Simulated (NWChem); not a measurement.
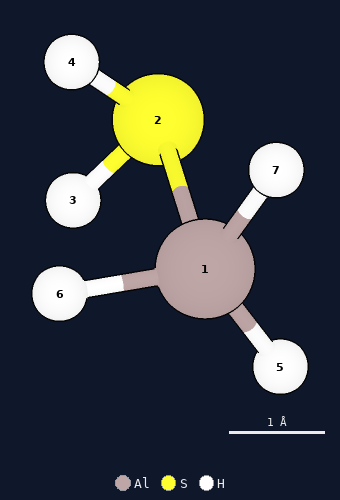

The structure as given in the input (ball-and-stick view, seen at a tilt; atoms are numbered from 1 in the order of the input). Sticks mark near contacts. Bond lengths as drawn: Al–H 1.56 to 1.58 Å, Al–S 2.47 Å and H–S 1.33 Å.

## AlH5S: excited-state calculation (part 1 of 2)

AlH5S (Al(H2S)H3), computed with CIS/cc-pVDZ-DK, RHF, DKH2 (NWChem 7.3.0).

The geometry comes from this level: GFN2-xTB.

The input
```
echo
start sp
title "Al(H2S)H3"
memory stack 880 mb heap 220 mb global 1100 mb

geometry units angstroms noautosym nocenter
 zmatrix
   Al
   S 1 2.47078
   H 2 1.332124 1 90.60356
   H 2 1.331942 3 92.62772 1 -90.12532
   H 1 1.562801 2 96.00935 4 165.71672
   H 1 1.577235 5 118.65736 2 95.73162
   H 1 1.562575 5 120.81947 6 164.03133
 end
end

basis spherical
 * library cc-pVDZ-DK
end

relativistic
 douglas-kroll dkh
end

dft
 xc hfexch
 convergence lshift 0.1
 noprint "final vectors analysis"
end

tddft
 cis
 nroots 2
end

task tddft energy
```

Launched with:
```bash
nwchem sp.nw > sp.out
```

Log
```
============================== echo of input deck ==============================
echo
start sp
title "Al(H2S)H3"
memory stack 880 mb heap 220 mb global 1100 mb

geometry units angstroms noautosym nocenter
 zmatrix
   Al
   S 1 2.47078
   H 2 1.332124 1 90.60356
   H 2 1.331942 3 92.62772 1 -90.12532
   H 1 1.562801 2 96.00935 4 165.71672
   H 1 1.577235 5 118.65736 2 95.73162
   H 1 1.562575 5 120.81947 6 164.03133
 end
end

basis spherical
 * library cc-pVDZ-DK
end

relativistic
 douglas-kroll dkh
end

dft
 xc hfexch
 convergence lshift 0.1
 noprint "final vectors analysis"
end

tddft
 cis
 nroots 2
end

task tddft energy
================================================================================

             Northwest Computational Chemistry Package (NWChem) 7.3.0
             --------------------------------------------------------

           Job information
           ---------------

    nwchem branch   = 7.3.0
    use scalapack   = T
    input           = sp.nw
    prefix          = sp.
    data base       = ./sp.db
    status          = startup
    nproc           =        1

           Memory information
           ------------------

    heap     =     28835838 doubles =      220.0 Mbytes
    stack    =    115343355 doubles =      880.0 Mbytes
    global   =    144179200 doubles =     1100.0 Mbytes (distinct from heap & stack)
    total    =    288358393 doubles =     2200.0 Mbytes
    verify   = yes
    hardfail = no

           Directory information
           ---------------------

  0 permanent = .
  0 scratch   = .

                                NWChem Input Module
                                -------------------

                                     Al(H2S)H3
                                     ---------

 Scaling coordinates for geometry "geometry" by  1.889725989
 (inverse scale =  0.529177249)

                             Geometry "geometry" -> ""
                             -------------------------

 Output coordinates in angstroms (scale by  1.889725989 to convert to a.u.)

  No.       Tag          Charge          X              Y              Z
 ---- ---------------- ---------- -------------- -------------- --------------
    1 Al                  13.0000     0.00000000     0.00000000     0.00000000
    2 S                   16.0000     0.00000000     0.00000000     2.47078000
    3 H                    1.0000     1.33205009     0.00000000     2.48481248
    4 H                    1.0000    -0.06109187     1.33053829     2.47304681
    5 H                    1.0000     0.45212923    -1.48699617    -0.16361082
    6 H                    1.0000     1.09451203     1.13415950    -0.05827425
    7 H                    1.0000    -1.50231466     0.40146036    -0.15336515

      Atomic Mass
      -----------

      Al                26.981540
      S                 31.972070
      H                  1.007825

 Effective nuclear repulsion energy (a.u.)      85.5494959902

            Nuclear Dipole moment (a.u.)
            ----------------------------
        X                 Y               Z
 ---------------- ---------------- ----------------
     2.4855279107     2.6062382393    83.3654303173

                                Z-matrix (user)
                                --------

 Units are Angstrom for bonds and degrees for angles

      Type          Name      I     J     K     L     M      Value
      ----------- --------  ----- ----- ----- ----- ----- ----------
    1 Stretch                  2     1                       2.47078
    2 Stretch                  3     2                       1.33212
    3 Bend                     3     2     1                90.60356
    4 Stretch                  4     2                       1.33194
    5 Bend                     4     2     3                92.62772
    6 Torsion                  4     2     3     1         -90.12532
    7 Stretch                  5     1                       1.56280
    8 Bend                     5     1     2                96.00935
    9 Torsion                  5     1     2     4         165.71672
   10 Stretch                  6     1                       1.57724
   11 Bend                     6     1     5               118.65736
   12 Torsion                  6     1     5     2          95.73162
   13 Stretch                  7     1                       1.56258
   14 Bend                     7     1     5               120.81947
   15 Torsion                  7     1     5     6         164.03133

            XYZ format geometry
            -------------------
     7
 geometry
 Al                    0.00000000     0.00000000     0.00000000
 S                     0.00000000     0.00000000     2.47078000
 H                     1.33205009     0.00000000     2.48481248
 H                    -0.06109187     1.33053829     2.47304681
 H                     0.45212923    -1.48699617    -0.16361082
 H                     1.09451203     1.13415950    -0.05827425
 H                    -1.50231466     0.40146036    -0.15336515

 ==============================================================================
                                internuclear distances
 ------------------------------------------------------------------------------
       center one      |      center two      | atomic units |  angstroms
 ------------------------------------------------------------------------------
    2 S                |   1 Al               |     4.66910  |     2.47078
    3 H                |   2 S                |     2.51735  |     1.33212
    4 H                |   2 S                |     2.51701  |     1.33194
    5 H                |   1 Al               |     2.95327  |     1.56280
    6 H                |   1 Al               |     2.98054  |     1.57724
    7 H                |   1 Al               |     2.95284  |     1.56258
 ------------------------------------------------------------------------------
                         number of included internuclear distances:          6
 ==============================================================================

 ==============================================================================
                                 internuclear angles
 ------------------------------------------------------------------------------
        center 1       |       center 2       |       center 3       |  degrees
 ------------------------------------------------------------------------------
    2 S                |   1 Al               |   5 H                |    96.01
    2 S                |   1 Al               |   6 H                |    92.12
    2 S                |   1 Al               |   7 H                |    95.63
    5 H                |   1 Al               |   6 H                |   118.66
    5 H                |   1 Al               |   7 H                |   120.82
    6 H                |   1 Al               |   7 H                |   118.61
    1 Al               |   2 S                |   3 H                |    90.60
    1 Al               |   2 S                |   4 H                |    90.10
    3 H                |   2 S                |   4 H                |    92.63
 ------------------------------------------------------------------------------
                            number of included internuclear angles:          9
 ==============================================================================

 Summary of "ao basis" -> "" (spherical)
 ------------------------------------------------------------------------------
       Tag                 Description            Shells   Functions and Types
 ---------------- ------------------------------  ------  ---------------------
 *                         cc-pVDZ-DK                 on all atoms

Douglas-Kroll integrals are switched on !

Integrals for the no-pair equation with external-field projection operators
will be computed (Douglas-Kroll-Hess).

  xc_inp: hfexch multiplicative factor not found.

                                 NWChem DFT Module
                                 -----------------

                                     Al(H2S)H3

                      Basis "ao basis" -> "ao basis" (spherical)
                      -----
  [basis functions not shown]

 Summary of "ao basis" -> "ao basis" (spherical)
 ------------------------------------------------------------------------------
       Tag                 Description            Shells   Functions and Types
 ---------------- ------------------------------  ------  ---------------------
 Al                        cc-pVDZ-DK                8       18   4s3p1d
 S                         cc-pVDZ-DK                8       18   4s3p1d
 H                         cc-pVDZ-DK                3        5   2s1p

 Summary of "ao basis" -> "ao basis" (spherical)
 ------------------------------------------------------------------------------
       Tag                 Description            Shells   Functions and Types
 ---------------- ------------------------------  ------  ---------------------
 Al                        cc-pVDZ-DK                8       18   4s3p1d
 S                         cc-pVDZ-DK                8       18   4s3p1d
 H                         cc-pVDZ-DK                3        5   2s1p

  Caching 1-el integrals

            General Information
            -------------------
          SCF calculation type: DFT
          Wavefunction type:  closed shell.
          No. of atoms     :     7
          No. of electrons :    34
           Alpha electrons :    17
            Beta electrons :    17
          Charge           :     0
          Spin multiplicity:     1
          Use of symmetry is: off; symmetry adaption is: off
          Maximum number of iterations:  50
          AO basis - number of functions:    61
                     number of shells:    31
          Convergence on energy requested:  1.00D-06
          Convergence on density requested:  1.00D-05
          Convergence on gradient requested:  5.00D-04

              XC Information
              --------------
                     Hartree-Fock (Exact) Exchange  1.000

          Convergence Information
          -----------------------
          Convergence aids based upon iterative change in
          total energy or number of iterations.
          Levelshifting, if invoked, occurs when the
          HOMO/LUMO gap drops below (HL_TOL):  1.00D-02
          DIIS, if invoked, will attempt to extrapolate
          using up to (NFOCK): 10 stored Fock matrices.

                    Damping( 0%)  Levelshifting(0.1)       DIIS
                  --------------- ------------------- ---------------
          dE  on:    start            ASAP                start
          dE off:    2 iters         50 iters            50 iters

      Screening Tolerance Information
      -------------------------------
          Density screening/tol_rho:  1.00D-10
          AO Gaussian exp screening on grid/accAOfunc:  14
          CD Gaussian exp screening on grid/accCDfunc:  20
          XC Gaussian exp screening on grid/accXCfunc:  20
          Schwarz screening/accCoul:  1.00D-08

      Superposition of Atomic Density Guess
      -------------------------------------

 Sum of atomic energies:        -641.51087798
```

Run time: the NWChem run behind this (7 atoms in its input) took 2.7 min (wall time) on one thread of AMD EPYC 9R45 (Zen 5). The host was shared, so the time is rough.
